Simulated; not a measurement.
## Molecular dynamics, with input and output: C2H5ClGeO (part 1 of 6)

C2H5ClGeO, computed with RHF/def2-SVP.

It belongs to a series of runs on one base structure; here: dynamics from the start. Figures and captions count atoms from 1; the log counts them from 0 in places.

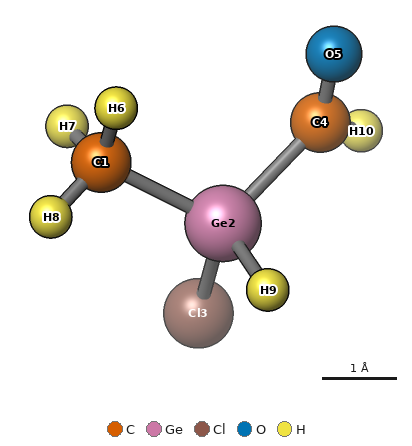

**Figure 1.** The structure as given in the input (ball-and-stick view, seen at a tilt; atoms are numbered from 1 in the order of the input). Sticks mark near contacts.

### Input
```yaml
crystal:
  periodic: [false, false, false]
  atoms:
    - { symbol: C, position_ang: [-1.121505, -1.005736, -0.194241] }
    - { symbol: Ge, position_ang: [0.442162, -0.129691, 0.555356] }
    - { symbol: Cl, position_ang: [2.214599, -1.345645, 0.184087] }
    - { symbol: C, position_ang: [0.779362, 1.612645, -0.359314] }
    - { symbol: O, position_ang: [-0.119502, 2.370614, -0.511556] }
    - { symbol: H, position_ang: [-1.968952, -0.319545, -0.161031] }
    - { symbol: H, position_ang: [-0.934845, -1.284235, -1.231229] }
    - { symbol: H, position_ang: [-1.367765, -1.903504, 0.372424] }
    - { symbol: H, position_ang: [0.362519, 0.09047, 2.065011] }
    - { symbol: H, position_ang: [1.796926, 1.863528, -0.716606] }
basis:
  gaussian: { orbitals: def2-SVP }
hamiltonian:
  xc: hf
md:
  timestep: 0.25
  n_steps: 500
  ensemble: nve
  temperature: 500.0
  initial_velocities: maxwell_boltzmann
  seed: 25826
  masses: [{ species: H, mass: 3.016 }]
```

Run on 2 threads of Arm Neoverse N1, 16 GiB of memory available, shared host.

Launched with:
```bash
dft run input.yaml --threads 2 --pin off --max-ram 3072MiB --backend cpu --events-out ev --progress --plain --runs-dir out
```

### Output
```
Engine: dft, aarch64-unknown-linux-gnu
Functional definition: HF
  exchange = exact_x
  correlation = 0
1244 factors; integrals over basis functions are off by at most 3.2e-4 eV
mean field evaluation 1: about -73137.3660 eV, gradient 3.8e1 eV
mean field evaluation 2: about -73137.4391 eV, gradient 3.8e1 eV
mean field evaluation 4: about -73140.8796 eV, gradient 4.0e0 eV
mean field evaluation 8: about -73140.9495 eV, gradient 2.4e-1 eV
mean field -73140.94985628 eV, -2687.8803305019 hartree, gradient 2.6e-5 eV, S^2 0.000000; 0 other end points of the search recorded, 0 dependent functions left out
the calculation of the forces begins
reference -73140.94985628 eV, -2687.8803305019 hartree; 37, 37 occupied and 80, 80 virtual orbitals, 1244 factors
md step     0: t =     0.00 fs  T =   500.0 K  F+E_penalty+E_count = -73140.94985628 eV  E_kin = 0.517040 eV  conserved = -73140.43281628 eV  (40 SCF iters)
these checks for a lower state are left out or cut short: starts, cluster_reference, orbital_swaps, neighbouring_geometries, increment
1244 factors; integrals over basis functions are off by at most 3.2e-4 eV
mean field evaluation 16: about -73140.9488 eV, gradient 9.5e-4 eV
mean field -73140.94879702 eV, -2687.8802915746 hartree, gradient 2.0e-5 eV, S^2 0.000000; 0 other end points of the search recorded, 0 dependent functions left out
the calculation of the forces begins
reference -73140.94879702 eV, -2687.8802915746 hartree; 37, 37 occupied and 80, 80 virtual orbitals, 1244 factors
md step     1: t =     0.25 fs  T =   499.0 K  F+E_penalty+E_count = -73140.94879702 eV  E_kin = 0.515984 eV  conserved = -73140.43281337 eV  (33 SCF iters)
[... from here on the SCF iterations and repeated set-up lines of each step are left out, up to the last step ...]
md step     2: t =     0.50 fs  T =   495.9 K  F+E_penalty+E_count = -73140.94565631 eV  E_kin = 0.512849 eV  conserved = -73140.43280692 eV  (33 SCF iters)
md step     3: t =     0.75 fs  T =   491.0 K  F+E_penalty+E_count = -73140.94053271 eV  E_kin = 0.507735 eV  conserved = -73140.43279724 eV  (34 SCF iters)
md step     4: t =     1.00 fs  T =   484.3 K  F+E_penalty+E_count = -73140.93357612 eV  E_kin = 0.500792 eV  conserved = -73140.43278450 eV  (34 SCF iters)
md step     5: t =     1.25 fs  T =   476.0 K  F+E_penalty+E_count = -73140.92498236 eV  E_kin = 0.492213 eV  conserved = -73140.43276968 eV  (33 SCF iters)
md step     6: t =     1.50 fs  T =   466.3 K  F+E_penalty+E_count = -73140.91498402 eV  E_kin = 0.482231 eV  conserved = -73140.43275307 eV  (33 SCF iters)
md step     7: t =     1.75 fs  T =   455.6 K  F+E_penalty+E_count = -73140.90384296 eV  E_kin = 0.471108 eV  conserved = -73140.43273525 eV  (33 SCF iters)
md step     8: t =     2.00 fs  T =   444.0 K  F+E_penalty+E_count = -73140.89184080 eV  E_kin = 0.459124 eV  conserved = -73140.43271682 eV  (33 SCF iters)
md step     9: t =     2.25 fs  T =   431.9 K  F+E_penalty+E_count = -73140.87926952 eV  E_kin = 0.446571 eV  conserved = -73140.43269844 eV  (33 SCF iters)
md step    10: t =     2.50 fs  T =   419.4 K  F+E_penalty+E_count = -73140.86642181 eV  E_kin = 0.433741 eV  conserved = -73140.43268054 eV  (33 SCF iters)
md step    11: t =     2.75 fs  T =   407.0 K  F+E_penalty+E_count = -73140.85358233 eV  E_kin = 0.420919 eV  conserved = -73140.43266371 eV  (33 SCF iters)
md step    12: t =     3.00 fs  T =   394.9 K  F+E_penalty+E_count = -73140.84101907 eV  E_kin = 0.408371 eV  conserved = -73140.43264841 eV  (33 SCF iters)
md step    13: t =     3.25 fs  T =   383.3 K  F+E_penalty+E_count = -73140.82897596 eV  E_kin = 0.396341 eV  conserved = -73140.43263505 eV  (33 SCF iters)
md step    14: t =     3.50 fs  T =   372.4 K  F+E_penalty+E_count = -73140.81766645 eV  E_kin = 0.385043 eV  conserved = -73140.43262393 eV  (33 SCF iters)
md step    15: t =     3.75 fs  T =   362.3 K  F+E_penalty+E_count = -73140.80726825 eV  E_kin = 0.374653 eV  conserved = -73140.43261493 eV  (33 SCF iters)
md step    16: t =     4.00 fs  T =   353.3 K  F+E_penalty+E_count = -73140.79792102 eV  E_kin = 0.365312 eV  conserved = -73140.43260881 eV  (32 SCF iters)
md step    17: t =     4.25 fs  T =   345.3 K  F+E_penalty+E_count = -73140.78972249 eV  E_kin = 0.357117 eV  conserved = -73140.43260532 eV  (32 SCF iters)
md step    18: t =     4.50 fs  T =   338.6 K  F+E_penalty+E_count = -73140.78272886 eV  E_kin = 0.350125 eV  conserved = -73140.43260433 eV  (32 SCF iters)
md step    19: t =     4.75 fs  T =   333.0 K  F+E_penalty+E_count = -73140.77695573 eV  E_kin = 0.344350 eV  conserved = -73140.43260583 eV  (32 SCF iters)
md step    20: t =     5.00 fs  T =   328.6 K  F+E_penalty+E_count = -73140.77237967 eV  E_kin = 0.339770 eV  conserved = -73140.43260955 eV  (32 SCF iters)
md step    21: t =     5.25 fs  T =   325.2 K  F+E_penalty+E_count = -73140.76894168 eV  E_kin = 0.336326 eV  conserved = -73140.43261523 eV  (32 SCF iters)
md step    22: t =     5.50 fs  T =   322.9 K  F+E_penalty+E_count = -73140.76655113 eV  E_kin = 0.333929 eV  conserved = -73140.43262259 eV  (33 SCF iters)
md step    23: t =     5.75 fs  T =   321.5 K  F+E_penalty+E_count = -73140.76509052 eV  E_kin = 0.332459 eV  conserved = -73140.43263131 eV  (32 SCF iters)
md step    24: t =     6.00 fs  T =   320.8 K  F+E_penalty+E_count = -73140.76442057 eV  E_kin = 0.331780 eV  conserved = -73140.43264103 eV  (41 SCF iters)
md step    25: t =     6.25 fs  T =   320.8 K  F+E_penalty+E_count = -73140.76438579 eV  E_kin = 0.331734 eV  conserved = -73140.43265135 eV  (33 SCF iters)
md step    26: t =     6.50 fs  T =   321.2 K  F+E_penalty+E_count = -73140.76482024 eV  E_kin = 0.332158 eV  conserved = -73140.43266205 eV  (33 SCF iters)
md step    27: t =     6.75 fs  T =   321.9 K  F+E_penalty+E_count = -73140.76555284 eV  E_kin = 0.332880 eV  conserved = -73140.43267273 eV  (32 SCF iters)
md step    28: t =     7.00 fs  T =   322.7 K  F+E_penalty+E_count = -73140.76641314 eV  E_kin = 0.333730 eV  conserved = -73140.43268307 eV  (32 SCF iters)
md step    29: t =     7.25 fs  T =   323.5 K  F+E_penalty+E_count = -73140.76723661 eV  E_kin = 0.334544 eV  conserved = -73140.43269274 eV  (32 SCF iters)
md step    30: t =     7.50 fs  T =   324.1 K  F+E_penalty+E_count = -73140.76786981 eV  E_kin = 0.335168 eV  conserved = -73140.43270145 eV  (33 SCF iters)
md step    31: t =     7.75 fs  T =   324.4 K  F+E_penalty+E_count = -73140.76817527 eV  E_kin = 0.335466 eV  conserved = -73140.43270894 eV  (34 SCF iters)
md step    32: t =     8.00 fs  T =   324.3 K  F+E_penalty+E_count = -73140.76803586 eV  E_kin = 0.335321 eV  conserved = -73140.43271484 eV  (33 SCF iters)
md step    33: t =     8.25 fs  T =   323.6 K  F+E_penalty+E_count = -73140.76735937 eV  E_kin = 0.334640 eV  conserved = -73140.43271907 eV  (33 SCF iters)
md step    34: t =     8.50 fs  T =   322.4 K  F+E_penalty+E_count = -73140.76608173 eV  E_kin = 0.333360 eV  conserved = -73140.43272138 eV  (33 SCF iters)
md step    35: t =     8.75 fs  T =   320.5 K  F+E_penalty+E_count = -73140.76417028 eV  E_kin = 0.331449 eV  conserved = -73140.43272158 eV  (34 SCF iters)
md step    36: t =     9.00 fs  T =   318.1 K  F+E_penalty+E_count = -73140.76162623 eV  E_kin = 0.328907 eV  conserved = -73140.43271960 eV  (34 SCF iters)
md step    37: t =     9.25 fs  T =   315.0 K  F+E_penalty+E_count = -73140.75848598 eV  E_kin = 0.325771 eV  conserved = -73140.43271539 eV  (34 SCF iters)
md step    38: t =     9.50 fs  T =   311.5 K  F+E_penalty+E_count = -73140.75482162 eV  E_kin = 0.322113 eV  conserved = -73140.43270898 eV  (34 SCF iters)
md step    39: t =     9.75 fs  T =   307.6 K  F+E_penalty+E_count = -73140.75074007 eV  E_kin = 0.318040 eV  conserved = -73140.43270052 eV  (34 SCF iters)
md step    40: t =    10.00 fs  T =   303.4 K  F+E_penalty+E_count = -73140.74638080 eV  E_kin = 0.313691 eV  conserved = -73140.43269022 eV  (34 SCF iters)
md step    41: t =    10.25 fs  T =   299.0 K  F+E_penalty+E_count = -73140.74191204 eV  E_kin = 0.309234 eV  conserved = -73140.43267836 eV  (34 SCF iters)
md step    42: t =    10.50 fs  T =   294.8 K  F+E_penalty+E_count = -73140.73752558 eV  E_kin = 0.304860 eV  conserved = -73140.43266545 eV  (33 SCF iters)
md step    43: t =    10.75 fs  T =   290.9 K  F+E_penalty+E_count = -73140.73342966 eV  E_kin = 0.300778 eV  conserved = -73140.43265199 eV  (32 SCF iters)
md step    44: t =    11.00 fs  T =   287.4 K  F+E_penalty+E_count = -73140.72984064 eV  E_kin = 0.297202 eV  conserved = -73140.43263852 eV  (32 SCF iters)
md step    45: t =    11.25 fs  T =   284.6 K  F+E_penalty+E_count = -73140.72697373 eV  E_kin = 0.294348 eV  conserved = -73140.43262575 eV  (32 SCF iters)
md step    46: t =    11.50 fs  T =   282.8 K  F+E_penalty+E_count = -73140.72503242 eV  E_kin = 0.292418 eV  conserved = -73140.43261433 eV  (33 SCF iters)
md step    47: t =    11.75 fs  T =   282.0 K  F+E_penalty+E_count = -73140.72419806 eV  E_kin = 0.291593 eV  conserved = -73140.43260493 eV  (32 SCF iters)
md step    48: t =    12.00 fs  T =   282.4 K  F+E_penalty+E_count = -73140.72461939 eV  E_kin = 0.292021 eV  conserved = -73140.43259815 eV  (32 SCF iters)
md step    49: t =    12.25 fs  T =   284.1 K  F+E_penalty+E_count = -73140.72640316 eV  E_kin = 0.293809 eV  conserved = -73140.43259451 eV  (42 SCF iters)
md step    50: t =    12.50 fs  T =   287.2 K  F+E_penalty+E_count = -73140.72960603 eV  E_kin = 0.297012 eV  conserved = -73140.43259439 eV  (33 SCF iters)
md step    51: t =    12.75 fs  T =   291.7 K  F+E_penalty+E_count = -73140.73422880 eV  E_kin = 0.301631 eV  conserved = -73140.43259804 eV  (33 SCF iters)
md step    52: t =    13.00 fs  T =   297.5 K  F+E_penalty+E_count = -73140.74021284 eV  E_kin = 0.307607 eV  conserved = -73140.43260543 eV  (32 SCF iters)
md step    53: t =    13.25 fs  T =   304.4 K  F+E_penalty+E_count = -73140.74743995 eV  E_kin = 0.314823 eV  conserved = -73140.43261650 eV  (33 SCF iters)
md step    54: t =    13.50 fs  T =   312.5 K  F+E_penalty+E_count = -73140.75573463 eV  E_kin = 0.323104 eV  conserved = -73140.43263078 eV  (32 SCF iters)
md step    55: t =    13.75 fs  T =   321.3 K  F+E_penalty+E_count = -73140.76487001 eV  E_kin = 0.332222 eV  conserved = -73140.43264778 eV  (33 SCF iters)
md step    56: t =    14.00 fs  T =   330.6 K  F+E_penalty+E_count = -73140.77457613 eV  E_kin = 0.341909 eV  conserved = -73140.43266683 eV  (32 SCF iters)
md step    57: t =    14.25 fs  T =   340.3 K  F+E_penalty+E_count = -73140.78455068 eV  E_kin = 0.351864 eV  conserved = -73140.43268714 eV  (32 SCF iters)
md step    58: t =    14.50 fs  T =   349.8 K  F+E_penalty+E_count = -73140.79447158 eV  E_kin = 0.361764 eV  conserved = -73140.43270784 eV  (32 SCF iters)
md step    59: t =    14.75 fs  T =   359.0 K  F+E_penalty+E_count = -73140.80401057 eV  E_kin = 0.371283 eV  conserved = -73140.43272804 eV  (33 SCF iters)
md step    60: t =    15.00 fs  T =   367.6 K  F+E_penalty+E_count = -73140.81284718 eV  E_kin = 0.380100 eV  conserved = -73140.43274688 eV  (34 SCF iters)
md step    61: t =    15.25 fs  T =   375.1 K  F+E_penalty+E_count = -73140.82068223 eV  E_kin = 0.387919 eV  conserved = -73140.43276358 eV  (34 SCF iters)
md step    62: t =    15.50 fs  T =   381.5 K  F+E_penalty+E_count = -73140.82725027 eV  E_kin = 0.394473 eV  conserved = -73140.43277745 eV  (34 SCF iters)
md step    63: t =    15.75 fs  T =   386.4 K  F+E_penalty+E_count = -73140.83233028 eV  E_kin = 0.399542 eV  conserved = -73140.43278798 eV  (34 SCF iters)
md step    64: t =    16.00 fs  T =   389.7 K  F+E_penalty+E_count = -73140.83575428 eV  E_kin = 0.402959 eV  conserved = -73140.43279502 eV  (33 SCF iters)
md step    65: t =    16.25 fs  T =   391.3 K  F+E_penalty+E_count = -73140.83741229 eV  E_kin = 0.404614 eV  conserved = -73140.43279786 eV  (34 SCF iters)
md step    66: t =    16.50 fs  T =   391.1 K  F+E_penalty+E_count = -73140.83725698 eV  E_kin = 0.404460 eV  conserved = -73140.43279694 eV  (32 SCF iters)
md step    67: t =    16.75 fs  T =   389.2 K  F+E_penalty+E_count = -73140.83530228 eV  E_kin = 0.402510 eV  conserved = -73140.43279216 eV  (32 SCF iters)
md step    68: t =    17.00 fs  T =   385.7 K  F+E_penalty+E_count = -73140.83162177 eV  E_kin = 0.398838 eV  conserved = -73140.43278396 eV  (32 SCF iters)
md step    69: t =    17.25 fs  T =   380.6 K  F+E_penalty+E_count = -73140.82634314 eV  E_kin = 0.393570 eV  conserved = -73140.43277282 eV  (32 SCF iters)
md step    70: t =    17.50 fs  T =   374.1 K  F+E_penalty+E_count = -73140.81964080 eV  E_kin = 0.386882 eV  conserved = -73140.43275927 eV  (32 SCF iters)
md step    71: t =    17.75 fs  T =   366.5 K  F+E_penalty+E_count = -73140.81172707 eV  E_kin = 0.378983 eV  conserved = -73140.43274406 eV  (33 SCF iters)
md step    72: t =    18.00 fs  T =   357.9 K  F+E_penalty+E_count = -73140.80284149 eV  E_kin = 0.370114 eV  conserved = -73140.43272784 eV  (33 SCF iters)
md step    73: t =    18.25 fs  T =   348.6 K  F+E_penalty+E_count = -73140.79324065 eV  E_kin = 0.360529 eV  conserved = -73140.43271188 eV  (32 SCF iters)
md step    74: t =    18.50 fs  T =   338.9 K  F+E_penalty+E_count = -73140.78318488 eV  E_kin = 0.350489 eV  conserved = -73140.43269574 eV  (32 SCF iters)
md step    75: t =    18.75 fs  T =   329.0 K  F+E_penalty+E_count = -73140.77293099 eV  E_kin = 0.340250 eV  conserved = -73140.43268056 eV  (41 SCF iters)
md step    76: t =    19.00 fs  T =   319.2 K  F+E_penalty+E_count = -73140.76272064 eV  E_kin = 0.330054 eV  conserved = -73140.43266683 eV  (33 SCF iters)
md step    77: t =    19.25 fs  T =   309.6 K  F+E_penalty+E_count = -73140.75277287 eV  E_kin = 0.320118 eV  conserved = -73140.43265496 eV  (33 SCF iters)
md step    78: t =    19.50 fs  T =   300.4 K  F+E_penalty+E_count = -73140.74327774 eV  E_kin = 0.310633 eV  conserved = -73140.43264518 eV  (32 SCF iters)
md step    79: t =    19.75 fs  T =   291.8 K  F+E_penalty+E_count = -73140.73439213 eV  E_kin = 0.301754 eV  conserved = -73140.43263768 eV  (32 SCF iters)
md step    80: t =    20.00 fs  T =   283.9 K  F+E_penalty+E_count = -73140.72623725 eV  E_kin = 0.293605 eV  conserved = -73140.43263244 eV  (32 SCF iters)
md step    81: t =    20.25 fs  T =   276.8 K  F+E_penalty+E_count = -73140.71889826 eV  E_kin = 0.286269 eV  conserved = -73140.43262938 eV  (32 SCF iters)
md step    82: t =    20.50 fs  T =   270.6 K  F+E_penalty+E_count = -73140.71242550 eV  E_kin = 0.279797 eV  conserved = -73140.43262834 eV  (33 SCF iters)
md step    83: t =    20.75 fs  T =   265.2 K  F+E_penalty+E_count = -73140.70683708 eV  E_kin = 0.274208 eV  conserved = -73140.43262904 eV  (32 SCF iters)
md step    84: t =    21.00 fs  T =   260.6 K  F+E_penalty+E_count = -73140.70212262 eV  E_kin = 0.269491 eV  conserved = -73140.43263123 eV  (32 SCF iters)
md step    85: t =    21.25 fs  T =   256.9 K  F+E_penalty+E_count = -73140.69824751 eV  E_kin = 0.265613 eV  conserved = -73140.43263459 eV  (32 SCF iters)
md step    86: t =    21.50 fs  T =   253.9 K  F+E_penalty+E_count = -73140.69515773 eV  E_kin = 0.262519 eV  conserved = -73140.43263884 eV  (32 SCF iters)
md step    87: t =    21.75 fs  T =   251.6 K  F+E_penalty+E_count = -73140.69278432 eV  E_kin = 0.260141 eV  conserved = -73140.43264364 eV  (32 SCF iters)
md step    88: t =    22.00 fs  T =   249.9 K  F+E_penalty+E_count = -73140.69104820 eV  E_kin = 0.258399 eV  conserved = -73140.43264886 eV  (32 SCF iters)
md step    89: t =    22.25 fs  T =   248.7 K  F+E_penalty+E_count = -73140.68986377 eV  E_kin = 0.257210 eV  conserved = -73140.43265424 eV  (32 SCF iters)
md step    90: t =    22.50 fs  T =   248.0 K  F+E_penalty+E_count = -73140.68914269 eV  E_kin = 0.256483 eV  conserved = -73140.43265958 eV  (32 SCF iters)
md step    91: t =    22.75 fs  T =   247.7 K  F+E_penalty+E_count = -73140.68879679 eV  E_kin = 0.256132 eV  conserved = -73140.43266475 eV  (31 SCF iters)
md step    92: t =    23.00 fs  T =   247.6 K  F+E_penalty+E_count = -73140.68874051 eV  E_kin = 0.256071 eV  conserved = -73140.43266964 eV  (32 SCF iters)
md step    93: t =    23.25 fs  T =   247.8 K  F+E_penalty+E_count = -73140.68889286 eV  E_kin = 0.256219 eV  conserved = -73140.43267415 eV  (32 SCF iters)
md step    94: t =    23.50 fs  T =   248.0 K  F+E_penalty+E_count = -73140.68917909 eV  E_kin = 0.256501 eV  conserved = -73140.43267822 eV  (32 SCF iters)
md step    95: t =    23.75 fs  T =   248.4 K  F+E_penalty+E_count = -73140.68953222 eV  E_kin = 0.256850 eV  conserved = -73140.43268187 eV  (32 SCF iters)
md step    96: t =    24.00 fs  T =   248.7 K  F+E_penalty+E_count = -73140.68989383 eV  E_kin = 0.257209 eV  conserved = -73140.43268483 eV  (31 SCF iters)
md step    97: t =    24.25 fs  T =   249.0 K  F+E_penalty+E_count = -73140.69021593 eV  E_kin = 0.257529 eV  conserved = -73140.43268713 eV  (32 SCF iters)
md step    98: t =    24.50 fs  T =   249.3 K  F+E_penalty+E_count = -73140.69046187 eV  E_kin = 0.257773 eV  conserved = -73140.43268875 eV  (31 SCF iters)
md step    99: t =    24.75 fs  T =   249.4 K  F+E_penalty+E_count = -73140.69060735 eV  E_kin = 0.257918 eV  conserved = -73140.43268949 eV  (31 SCF iters)
md step   100: t =    25.00 fs  T =   249.5 K  F+E_penalty+E_count = -73140.69064197 eV  E_kin = 0.257953 eV  conserved = -73140.43268923 eV  (30 SCF iters)
md step   101: t =    25.25 fs  T =   249.4 K  F+E_penalty+E_count = -73140.69057054 eV  E_kin = 0.257882 eV  conserved = -73140.43268811 eV  (41 SCF iters)
md step   102: t =    25.50 fs  T =   249.2 K  F+E_penalty+E_count = -73140.69041343 eV  E_kin = 0.257727 eV  conserved = -73140.43268598 eV  (31 SCF iters)
md step   103: t =    25.75 fs  T =   249.0 K  F+E_penalty+E_count = -73140.69020761 eV  E_kin = 0.257525 eV  conserved = -73140.43268282 eV  (32 SCF iters)
```

Timing: the run behind this (10 atoms in its input) took 27 min (wall time) on 2 threads of Arm Neoverse N1. The machine was shared with other jobs. The program was a development build.
